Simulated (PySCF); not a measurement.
C₂H₇GeNSi: NMR shielding calculation

C₂H₇GeNSi, computed with GIAO OLYP/pcSseg-1 NMR shielding, non-relativistic, gas phase (PySCF 2.14.0).

The geometry comes from this level: GFN2-xTB. It belongs to a series of runs on one base structure; here: OLYP/pcSseg-1; aux def2-qzvpp-jkfit. Figures and captions count atoms from 1; the log counts them from 0 in places.

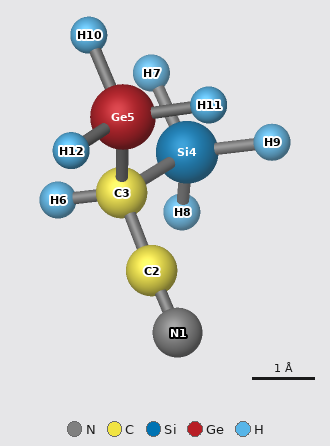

*The structure (ball-and-stick view, seen at an oblique angle; atoms are numbered from 1 in the order of the input). Sticks mark near contacts.*

Bond lengths as drawn: C–C 1.42 Å, C–Ge 1.99 Å, C–H 1.09 Å, C–N 1.15 Å, C–Si 1.92 Å, Ge–H 1.49 to 1.50 Å and H–Si 1.46 to 1.47 Å.

Input
```
{"job": {"kind": "nmr", "xc": "OLYP", "basis": "pcSseg-1", "pop": true, "scf": {"aux": "def2-qzvpp-jkfit"}}, "charge": 0, "multiplicity": 1}
N      0.025070     2.792816    -0.470561
C      0.028961     1.737287    -0.024113
C      0.033883     0.413004     0.492556
Si     1.631110    -0.496751    -0.058867
Ge    -1.610504    -0.506177    -0.137793
H      0.008653     0.465563     1.584388
H      1.569899    -1.835708     0.532570
H      2.775604     0.254317     0.455460
H      1.654592    -0.567234    -1.518594
H     -1.653192    -1.889819     0.433674
H     -1.630623    -0.600728    -1.627998
H     -2.832254     0.232743     0.313252
```

The first line tells a small driver script what to run in PySCF; the rest is the geometry in Å.

Run on 1 CPU thread, shared host.

Launched with:
```bash
OMP_NUM_THREADS=1 python <driver script> task.json out
```

What the program printed
```
final grid: 95976 points
cycle   1  E = -2501.8381065032  dE = -3.305e-01  |g| = 9.658e-01  |ddm| = 3.347e+00
cycle   2  E = -2501.5326327420  dE =  3.055e-01  |g| = 1.482e+00  |ddm| = 2.001e+00
cycle   3  E = -2501.8291892920  dE = -2.966e-01  |g| = 6.908e-01  |ddm| = 1.781e+00
cycle   4  E = -2501.9332093862  dE = -1.040e-01  |g| = 1.093e-01  |ddm| = 4.924e-01
cycle   5  E = -2501.9350785538  dE = -1.869e-03  |g| = 3.684e-02  |ddm| = 1.317e-01
cycle   6  E = -2501.9354392074  dE = -3.607e-04  |g| = 1.040e-02  |ddm| = 4.236e-02
cycle   7  E = -2501.9354613541  dE = -2.215e-05  |g| = 1.760e-03  |ddm| = 1.114e-02
cycle   8  E = -2501.9354622857  dE = -9.316e-07  |g| = 3.497e-04  |ddm| = 2.960e-03
cycle   9  E = -2501.9354623263  dE = -4.060e-08  |g| = 6.520e-05  |ddm| = 6.057e-04
cycle  10  E = -2501.9354623274  dE = -1.077e-09  |g| = 1.578e-05  |ddm| = 8.414e-05
cycle  11  E = -2501.9354623275  dE = -9.231e-11  |g| = 3.467e-06  |ddm| = 2.480e-05
converged SCF energy = -2501.9354623275

GIAO shielding tensors (ppm)
atom      isotropic    diamagn.    paramagn.     s11        s22        s33       span
  0 N      -15.457     341.882    -357.339   -182.494   -160.277    296.400    478.894
  1 C       67.907     259.223    -191.317    -48.237    -40.437    292.393    340.630
  2 C      191.470     255.333     -63.862    180.100    185.072    209.239     29.139
  3 Si     410.787     879.836    -469.049    379.192    396.764    456.406     77.213
  4 Ge    1480.449    2756.274   -1275.825   1391.343   1429.914   1620.090    228.747
  5 H       30.371      30.593      -0.222     26.098     27.505     37.510     11.412
  6 H       27.747      29.339      -1.592     23.986     26.240     33.016      9.030
  7 H       27.395      28.578      -1.183     23.777     25.384     33.024      9.247
  8 H       27.685      29.370      -1.684     24.285     26.588     32.183      7.897
  9 H       27.982      29.531      -1.549     21.192     23.301     39.454     18.262
 10 H       27.947      29.595      -1.648     21.653     23.518     38.670     17.017
 11 H       27.673      28.876      -1.203     21.095     22.744     39.180     18.085
```

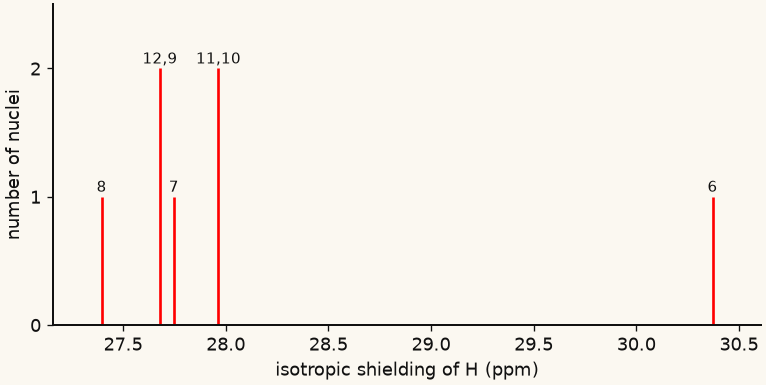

*Isotropic shieldings of the hydrogen nuclei in this fixed geometry, labelled by atom number; shielding grows to the right, so chemical shift grows to the left.*

The least shielded is H8 (27.4 ppm), the most shielded H6 (30.4 ppm).

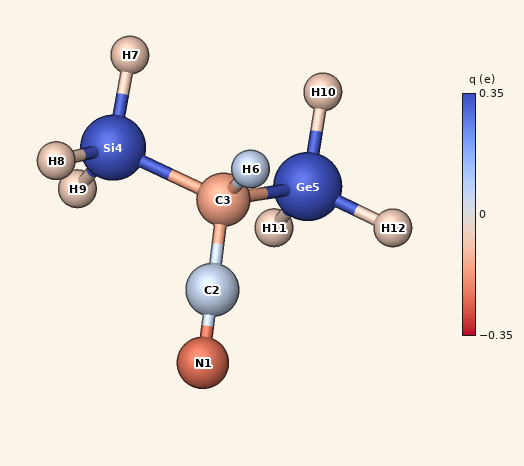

*Hirshfeld charges, as the colour of each atom (ball-and-stick view, seen at a tilt; atoms are numbered from 1 in the order of the input).*

By element: N −0.23, C −0.15 to +0.06, Si +0.33, Ge +0.33 and H −0.07 to +0.06 e.

Summary

- outcome: converged
- total energy: −2501.935462 hartree
- HOMO: −7.14 eV
- LUMO: −0.65 eV
- dipole moment: 3.81 D
- isotropic shielding, N: −15.5 ppm
- isotropic shielding, C: 67.9 to 191.5 ppm
- isotropic shielding, Si: 410.8 ppm
- isotropic shielding, Ge: 1480.4 ppm
- isotropic shielding, H: 27.4 to 30.4 ppm
- wall time: 22 s
- peak memory: 0.63 GiB

Notes

Settings chosen away from the usual ones: OLYP/pcSseg-1; aux def2-qzvpp-jkfit. Spin–orbit coupling is left out, which matters for the heavy atoms.

Hardware used: one thread of Arm Neoverse V1. The machine was shared with other jobs.
